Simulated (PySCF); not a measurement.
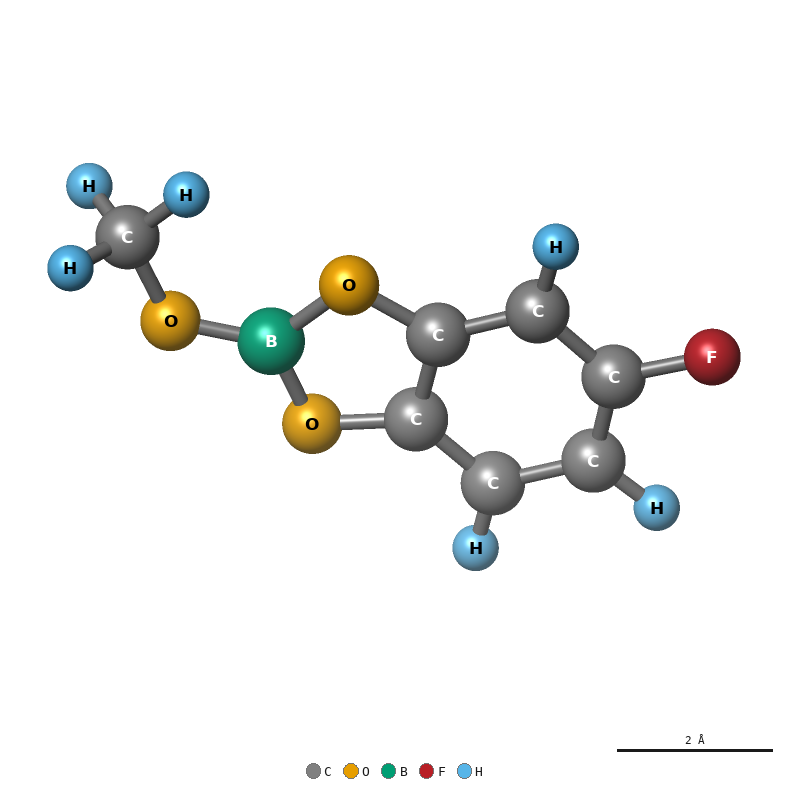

Ball-and-stick drawing of a structure. Every bond is drawn as one stick, whatever its order.

Computed geometry: GFN2-xTB optimisation. No frequency run is at hand to confirm it as a minimum.

Count the atoms of each element.

Answer. C₇H₆BFO₃, 18 atoms: 7 carbon, 6 hydrogen, 1 boron, 1 fluorine and 3 oxygen.

Write the SMILES.

Answer. COB1Oc2ccc(F)cc2O1

Describe its rings.

Answer. Independent rings (smallest set): 1 of 5 members, 1 of 6 members, 1 of them aromatic.

The parts below concern this one geometry. Atoms keep their numbers from picture to picture.

**Electronic properties**

No frequency run is at hand to confirm it as a minimum. Method: PBE0/pcSseg-1, gas phase (PySCF 2.14.0).

Give the HOMO energy (Kohn–Sham orbital) at this level.

Answer. −6.66 eV.

What is the HOMO–LUMO gap?

Answer. 6.17 eV.

Give the dipole moment at this level.

Answer. 1.92 D.

**NMR shielding**

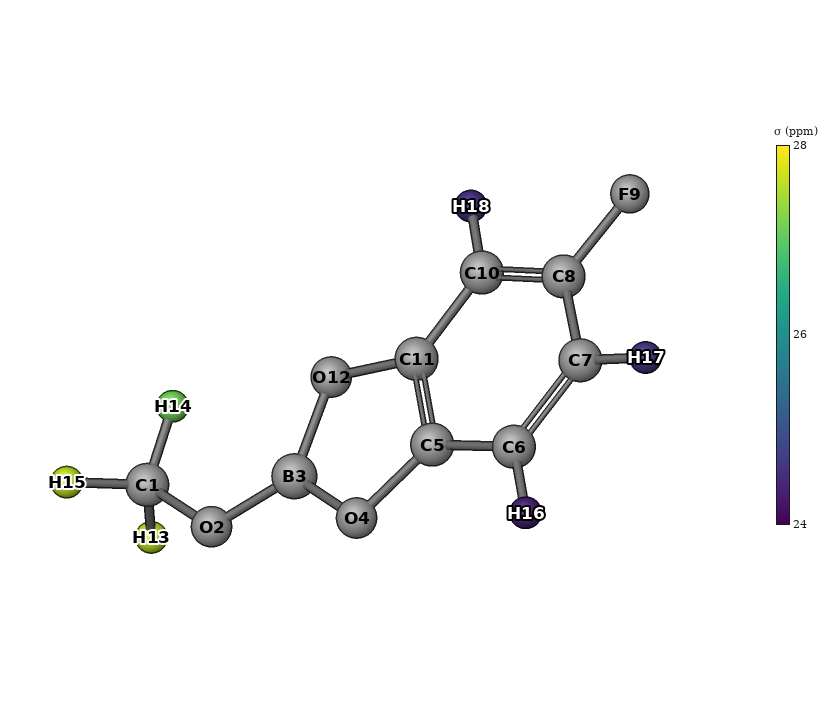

Atoms are coloured by their isotropic NMR shieldings (H only, the others grey). No frequency run is at hand to confirm it as a minimum. Properties computed with GIAO PBE0/pcSseg-1 NMR shielding, non-relativistic, gas phase (PySCF 2.14.0).

Which H atom is the most shielded (lowest chemical shift)?

Answer. H13, H15 (27.58 ppm).

Which H atom is the least shielded (highest chemical shift)?

Answer. H16 (24.41 ppm).

How wide is the range of H shifts?

Answer. 3.17 ppm.

List the isotropic NMR shieldings of the H atoms.

| atom | σ (ppm) |
| --- | --- |
| H13 | 27.58 |
| H14 | 27.14 |
| H15 | 27.58 |
| H16 | 24.41 |
| H17 | 24.66 |
| H18 | 24.57 |

**Ring current**

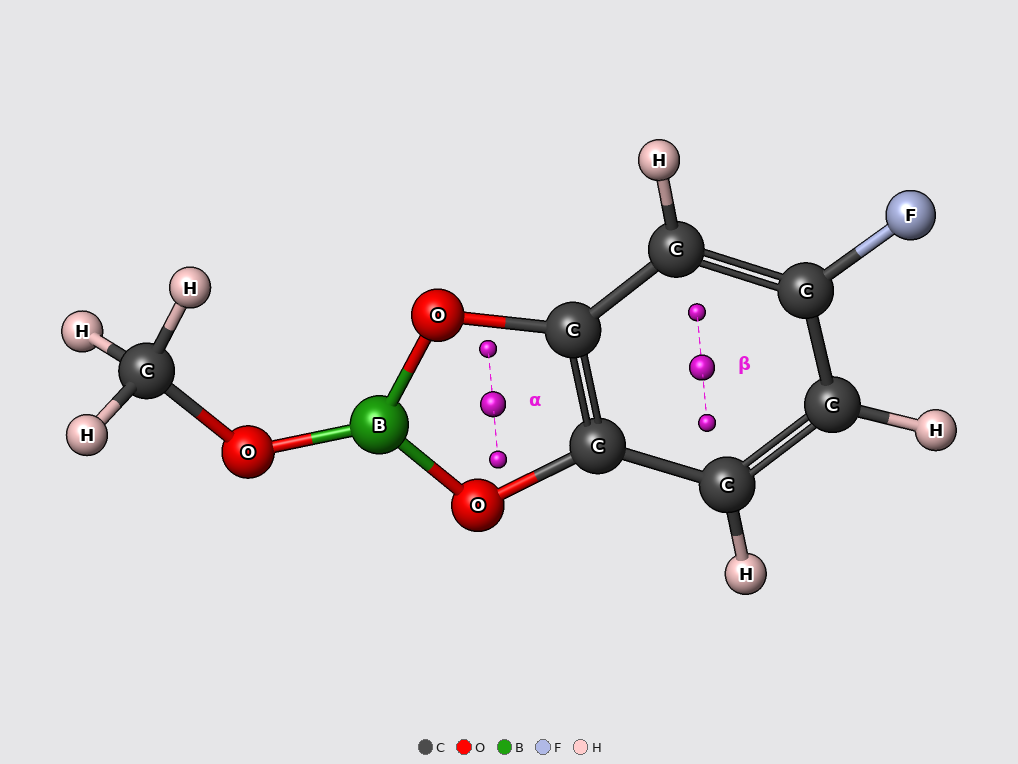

The small points mark where nucleus-independent chemical shifts (NICS) were computed: at the centre of each lettered ring and 1 Å above and below it. No frequency run is at hand to confirm it as a minimum. Level of theory: GIAO PBE0/pcSseg-1 NMR shielding, non-relativistic, gas phase (PySCF 2.14.0).

Give NICS(0), NICS(1) and the out-of-plane component NICS(1)zz for each ring (means of the two sides).

```csv
ring,members,NICS(0),NICS(1),NICS(1)zz
α,C2BO2,−5.3,−4.3,−7.7
β,C6,−12.2,−11.4,−26.6
```

Values in ppm.

What do the values say about the ring currents?

Answer. Ring β: diatropic, as in an aromatic ring. NICS is one index among several.

**Quadrupole coupling**

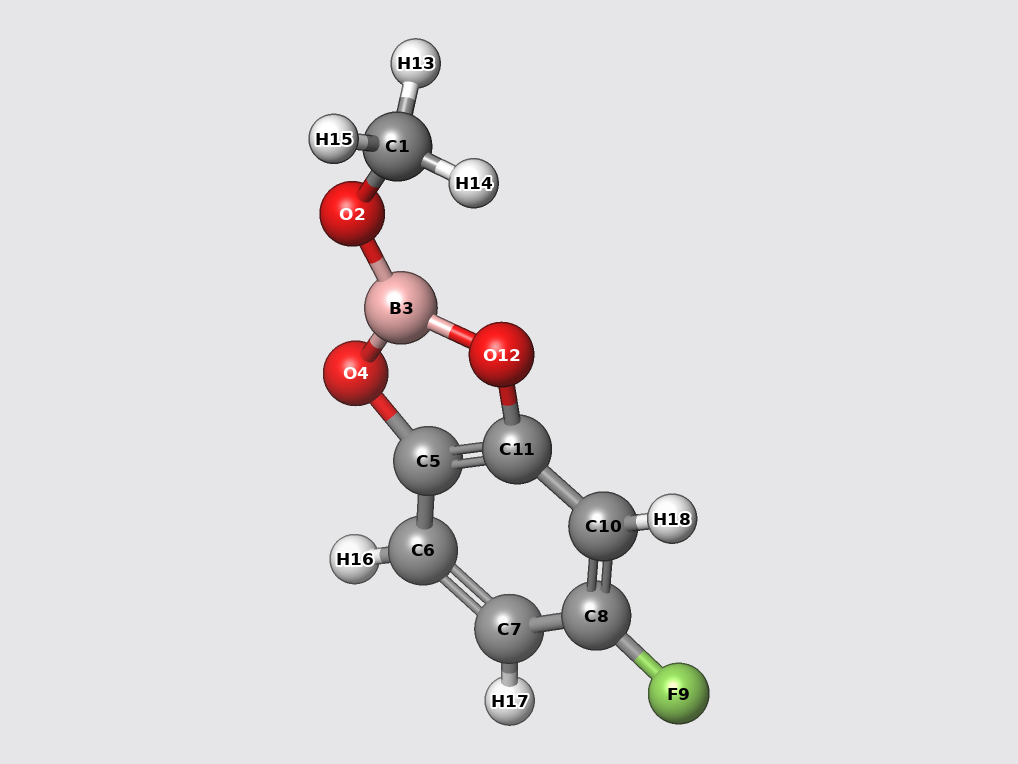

No frequency run is at hand to confirm it as a minimum. Electric field gradients from the ground-state density, PBE0/pcSseg-1 (PySCF 2.14.0), non-relativistic apart from any core potentials.

Give the largest field-gradient component, the quadrupole coupling constant and the asymmetry for 17O at O2 (Q = −25.6 mb), 11B at B3 (Q = 40.59 mb), 17O at O4 (Q = −25.6 mb), 17O at O12 (Q = −25.6 mb).

```csv
atom,V_zz (a.u.),e²qQ/h (MHz),η
O2,1.623,−9.76,0.15
B3,0.237,2.26,0.54
O4,1.430,−8.60,0.12
O12,1.430,−8.60,0.12
```

The geometry is semi-empirical. Around B such bond lengths and angles can be off by a tenth of an ångström or more and by several degrees, and values that hang on the shape move with them.

The PBE0/pcSseg-1 NMR shielding run behind this (18 atoms in its input) took 48 s of wall time on one thread (processor not recorded).
